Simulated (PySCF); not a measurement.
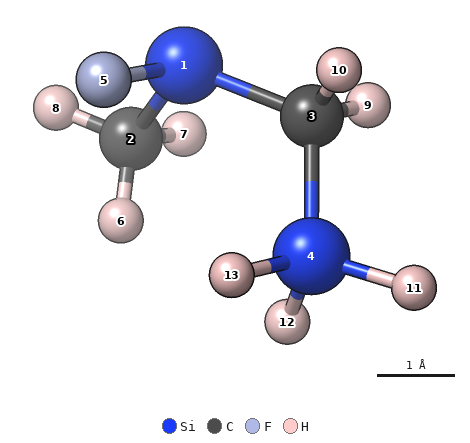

The structure (ball-and-stick view, seen at a tilt; atoms are numbered from 1 in the order of the input). Bond lengths as drawn: C–H 1.10 Å, C–Si 1.88 to 1.89 Å, F–Si 1.64 Å and H–Si 1.49 to 1.50 Å.

# EPR calculation of C$_{2}$H$_{8}$FSi$_{2}$

System: C$_{2}$H$_{8}$FSi$_{2}$, multiplicity 2, SMILES C[Si](F)C[SiH3].
Method: UKS B3LYP, IGLO-III on C F Si, pcH-1 on H, non-relativistic, mean-field spin-orbit, GIAO (PySCF 2.14.0).

**The input**
```
{"job": {"kind": "epr"}, "charge": 0, "multiplicity": 2}
Si    -1.334141    -0.609869     0.216771
C     -1.428912     0.175500    -1.483486
C     -0.019225     0.181905     1.298406
Si     1.727724     0.127819     0.581940
F     -0.908630    -2.179927     0.008883
H     -0.462683     0.084116    -2.007640
H     -1.677155     1.245101    -1.398563
H     -2.201597    -0.309393    -2.098149
H     -0.301334     1.234158     1.477549
H     -0.012070    -0.320137     2.280770
H      2.720571     0.683072     1.553071
H      1.788084     0.944300    -0.669897
H      2.110618    -1.276187     0.249695
```

The first line tells a small driver script what to run in PySCF; the rest is the geometry in Å.

Machine: 1 CPU thread, shared host.

Launched with:
```bash
OMP_NUM_THREADS=1 python <driver script> task.json out
```

**Output**
```
UKS, coarse grid
  cycle   1  E = -759.92472834  |g| = 5.40e-01
  cycle   2  E = -759.77693722  |g| = 8.70e-01
  cycle   3  E = -760.02893977  |g| = 1.11e-01
  cycle   4  E = -760.03282679  |g| = 3.80e-02
  cycle   5  E = -760.03346600  |g| = 7.07e-03
  cycle   6  E = -760.03348791  |g| = 2.57e-03
  cycle   7  E = -760.03349149  |g| = 9.44e-04
UKS, final grid
  cycle   1  E = -760.03358372  |g| = 1.29e-03
  cycle   2  E = -760.03358280  |g| = 1.87e-03
  cycle   3  E = -760.03358458  |g| = 7.52e-05
  cycle   4  E = -760.03358458  |g| = 2.21e-05
E = -760.03358458 Eh   <S^2> = 0.7513 (exact 0.7500)
g shifts (ppm)      1          2          3
  rmc          -168       -168       -168
  gc             73         20        115
  oz_so       -1173        -72       1813
  total       -1269       -220       1760
hyperfine (MHz)  atom isotope    a_iso     a_fc   dipolar eigenvalues
    0  29Si    -660.70    -661.88   -145.32     72.58     72.74
    1   13C      63.79      63.78     -7.13     -6.37     13.50
    2   13C      48.08      48.07     -7.11     -6.57     13.68
    3  29Si     -33.86     -33.92     -8.98      4.11      4.86
    4   19F     172.64     171.58   -106.78   -102.47    209.24
    5    1H      49.40      49.40     -4.68     -0.18      4.86
    6    1H      -5.22      -5.23     -5.17     -2.16      7.33
    7    1H       0.72       0.72     -5.53     -2.77      8.30
    8    1H      -3.50      -3.51     -5.41     -2.06      7.47
    9    1H       6.03       6.03     -5.67     -2.68      8.36
   10    1H      16.34      16.34     -1.25     -0.43      1.68
   11    1H      -1.17      -1.17     -1.51     -0.53      2.05
   12    1H      -1.50      -1.50     -1.41     -0.65      2.06
```

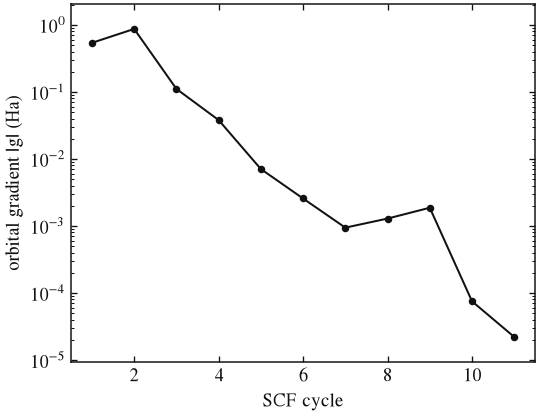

Convergence of the self-consistent field: orbital gradient |g| against the SCF cycle. All cycles printed in the log are drawn one after another.

**Summary**

- outcome: converged
- total energy: −760.033585 hartree
- ⟨S²⟩: 0.751
- isotropic g: 2.0024
- wall time: 53 s
- peak memory: 1 GiB

Hardware: one thread of Arm Neoverse V1. The machine was shared with other jobs.
